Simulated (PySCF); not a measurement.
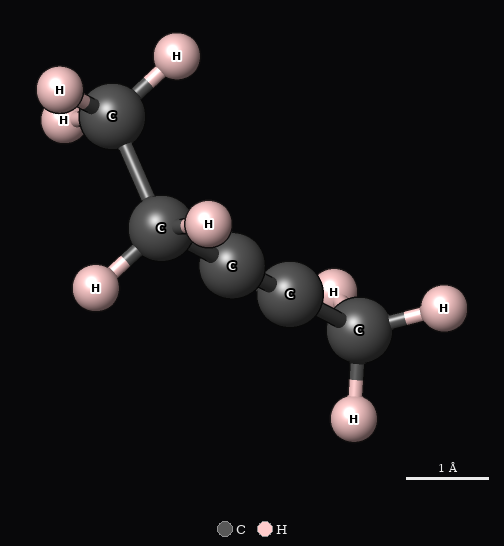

Figure 1. The structure (ball-and-stick view, seen at a tilt).

**Run report: C5H8, spin–spin coupling calculation**

- system: C5H8 (2-pentyne), SMILES CC#CCC
- method: PBE0/MINI indirect spin-spin coupling, non-relativistic, gas phase (PySCF 2.14.0)

Some settings of this run were made unusual or wrong on purpose. The geometry comes from this level: GFN2-xTB.

## Input
```
{"job": {"kind": "j", "xc": "PBE0", "basis": "MINI", "scf": {"damp": 2.0, "aux": "def2-universal-jfit", "max_cycle": 61}}, "charge": 0, "multiplicity": 1}
C      2.663020     0.505825     0.243616
C      1.311102     0.008984     0.091756
C      0.197777    -0.413720    -0.041495
C     -1.164640    -0.888814    -0.201688
C     -2.168571     0.260450    -0.106377
H      3.345246    -0.071116    -0.380875
H      2.712113     1.552803    -0.056213
H      2.980519     0.421998     1.283102
H     -1.255977    -1.380756    -1.175229
H     -1.376214    -1.631578     0.573684
H     -3.183034    -0.113915    -0.226735
H     -1.974527     0.998028    -0.881966
H     -2.091203     0.752296     0.860693
```

The first line tells a small driver script what to run in PySCF; the rest is the geometry in Å.

Machine: 1 CPU thread, shared host.

Launch command:
```bash
OMP_NUM_THREADS=1 python <driver script> task.json out
```

## Output
```
damping 2.00 in the first 6 cycles
final grid: 99016 points
cycle   1  E = -193.4021269714  dE =  7.273e-01  |g| = 1.281e-01  |ddm| = 5.351e+00
cycle   2  E = -193.3589356128  dE =  4.319e-02  |g| = 3.478e-01  |ddm| = 4.946e-01
cycle   3  E = -192.5788078008  dE =  7.801e-01  |g| = 1.426e+00  |ddm| = 2.205e+00
cycle   4  E = -181.9220579801  dE =  1.066e+01  |g| = 3.866e+00  |ddm| = 1.216e+01
cycle   5  E = -169.2304364924  dE =  1.269e+01  |g| = 3.524e+00  |ddm| = 1.829e+01
cycle   6  E = -170.3102608472  dE = -1.080e+00  |g| = 3.487e+00  |ddm| = 3.174e+01
cycle   7  E = -166.2338693141  dE =  4.076e+00  |g| = 4.048e+00  |ddm| = 2.948e+01
cycle   8  E = -191.1021670191  dE = -2.487e+01  |g| = 2.534e+00  |ddm| = 2.259e+01
cycle   9  E = -193.3794849157  dE = -2.277e+00  |g| = 3.048e-01  |ddm| = 3.812e+00
cycle  10  E = -193.3936824586  dE = -1.420e-02  |g| = 2.308e-01  |ddm| = 7.114e-01
cycle  11  E = -193.4060534846  dE = -1.237e-02  |g| = 9.957e-02  |ddm| = 3.960e-01
cycle  12  E = -193.4089888016  dE = -2.935e-03  |g| = 2.543e-02  |ddm| = 1.063e-01
cycle  13  E = -193.4092043652  dE = -2.156e-04  |g| = 1.154e-02  |ddm| = 4.050e-02
cycle  14  E = -193.4092412511  dE = -3.689e-05  |g| = 4.440e-03  |ddm| = 1.291e-02
cycle  15  E = -193.4092467570  dE = -5.506e-06  |g| = 1.694e-03  |ddm| = 4.442e-03
cycle  16  E = -193.4092476897  dE = -9.327e-07  |g| = 1.116e-04  |ddm| = 2.525e-03
cycle  17  E = -193.4092476948  dE = -5.107e-09  |g| = 1.276e-05  |ddm| = 2.386e-04
cycle  18  E = -193.4092476949  dE = -7.623e-11  |g| = 1.189e-06  |ddm| = 2.934e-05
converged SCF energy = -193.4092476949

Indirect spin-spin couplings (Hz)
  i      j    bonds     total        FC       PSO       DSO        SD
  0 C    1 C    1     43.479    45.068    -1.787     0.199         -
  0 C    2 C    2      3.070     3.478    -0.279    -0.129         -
  0 C    3 C    3      0.725     0.846    -0.054    -0.066         -
  0 C    4 C    4     -0.660    -0.608    -0.013    -0.039         -
  0 C    5 H    1     72.856    71.818     0.292     0.746         -
  0 C    6 H    1     72.755    71.714     0.293     0.748         -
  0 C    7 H    1     72.929    71.891     0.292     0.746         -
  0 C    8 H    4     -1.228    -0.975    -0.028    -0.225         -
  0 C    9 H    4     -1.228    -0.974    -0.027    -0.227         -
  0 C   10 H    5     -0.244    -0.035     0.011    -0.219         -
  1 C    2 C    1    108.267   100.953     7.120     0.195         -
  1 C    3 C    2      3.250     3.631    -0.265    -0.116         -
  1 C    4 C    3      2.230     2.377    -0.094    -0.053         -
  1 C    5 H    2     -8.240    -8.132     0.023    -0.131         -
  1 C    6 H    2     -8.176    -8.070     0.023    -0.128         -
  1 C    7 H    2     -8.184    -8.073     0.020    -0.132         -
  1 C    8 H    3      3.743     3.956     0.151    -0.364         -
  1 C    9 H    3      3.721     3.932     0.155    -0.366         -
  1 C   10 H    4      0.340     0.621     0.066    -0.347         -
  1 C   11 H    4     -0.345    -0.115    -0.133    -0.098         -
  1 C   12 H    4     -0.342    -0.112    -0.132    -0.098         -
  2 C    3 C    1     43.935    45.484    -1.788     0.238         -
  2 C    4 C    2     -3.964    -3.959    -0.021     0.016         -
  2 C    5 H    3      3.923     4.165     0.130    -0.371         -
  2 C    6 H    3      4.024     4.265     0.135    -0.376         -
  2 C    7 H    3      3.961     4.199     0.138    -0.376         -
  2 C    8 H    2     -7.911    -7.904     0.039    -0.047         -
  2 C    9 H    2     -7.903    -7.894     0.040    -0.048         -
  2 C   10 H    3      6.025     6.235     0.177    -0.387         -
  2 C   11 H    3      1.349     1.163     0.111     0.074         -
  2 C   12 H    3      1.370     1.183     0.112     0.075         -
  3 C    4 C    1     21.997    22.270    -0.444     0.172         -
  3 C    5 H    4     -1.239    -1.002    -0.028    -0.209         -
  3 C    6 H    4     -1.198    -0.953    -0.031    -0.214         -
  3 C    7 H    4     -1.252    -1.013    -0.027    -0.212         -
  3 C    8 H    1     74.834    73.602     0.257     0.976         -
  3 C    9 H    1     74.888    73.656     0.256     0.976         -
  3 C   10 H    2     -2.806    -2.730     0.097    -0.173         -
  3 C   11 H    2     -3.701    -3.595     0.061    -0.167         -
  3 C   12 H    2     -3.701    -3.594     0.061    -0.168         -
  4 C    5 H    5      0.984     1.148     0.021    -0.185         -
  4 C    6 H    5      1.274     1.365    -0.007    -0.084         -
  4 C    8 H    2     -4.057    -3.907     0.052    -0.202         -
  4 C    9 H    2     -4.050    -3.899     0.052    -0.203         -
  4 C   10 H    1     71.901    71.065     0.073     0.763         -
  4 C   11 H    1     73.804    72.980     0.039     0.785         -
  4 C   12 H    1     73.798    72.974     0.039     0.785         -
  5 H    6 H    2    -10.304    -8.709     0.799    -2.394         -
  5 H    7 H    2    -10.271    -8.670     0.800    -2.401         -
  5 H    8 H    5      1.697     2.189     0.008    -0.500         -
  5 H    9 H    5     -0.245     0.437     0.091    -0.773         -
  5 H   10 H    6     -0.553     0.109     0.149    -0.811         -
  5 H   11 H    6     -0.522    -0.072     0.074    -0.524         -
  5 H   12 H    6     -0.678    -0.083     0.124    -0.719         -
  6 H    7 H    2    -10.283    -8.687     0.799    -2.395         -
  6 H    8 H    5     -0.275     0.419     0.093    -0.788         -
  6 H    9 H    5      0.925     1.764     0.149    -0.989         -
  6 H   10 H    6     -0.400     0.190     0.110    -0.700         -
  6 H   12 H    6     -0.268    -0.083    -0.031    -0.153         -
  7 H    8 H    5      1.060     1.888     0.147    -0.975         -
  7 H    9 H    5      1.782     2.288     0.013    -0.518         -
  7 H   10 H    6     -0.668    -0.038     0.133    -0.762         -
  7 H   11 H    6     -0.522    -0.028     0.084    -0.579         -
  7 H   12 H    6     -0.250    -0.030    -0.011    -0.209         -
  8 H    9 H    2    -10.447    -9.232     0.678    -1.893         -
  8 H   10 H    3      0.969     1.345     0.114    -0.491         -
  8 H   11 H    3      1.253     1.622     0.115    -0.484         -
  8 H   12 H    3      5.258     7.324     0.653    -2.720         -
  9 H   10 H    3      0.992     1.363     0.112    -0.483         -
  9 H   11 H    3      5.248     7.315     0.653    -2.720         -
  9 H   12 H    3      1.218     1.595     0.119    -0.497         -
 10 H   11 H    2     -9.384    -7.766     0.680    -2.298         -
 10 H   12 H    2     -9.393    -7.777     0.680    -2.296         -
 11 H   12 H    2     -9.337    -7.800     0.650    -2.188         -
```

## What the run reported

```json
{"quantity": "outcome", "value": "converged"}
{"quantity": "total energy", "value": "−193.409248 hartree"}
{"quantity": "HOMO", "value": "−9.45 eV"}
{"quantity": "LUMO", "value": "0.32 eV"}
{"quantity": "dipole moment", "value": "0.09 D"}
{"quantity": "wall time", "value": "2.8 s"}
{"quantity": "peak memory", "value": "0.31 GiB"}
```

## What went wrong

Some settings of this run were drawn to be unusual or wrong. It converged; results that depend on the unusual settings are not reference values.

Hardware used: one thread of Arm Neoverse V1. The machine was shared with other jobs.
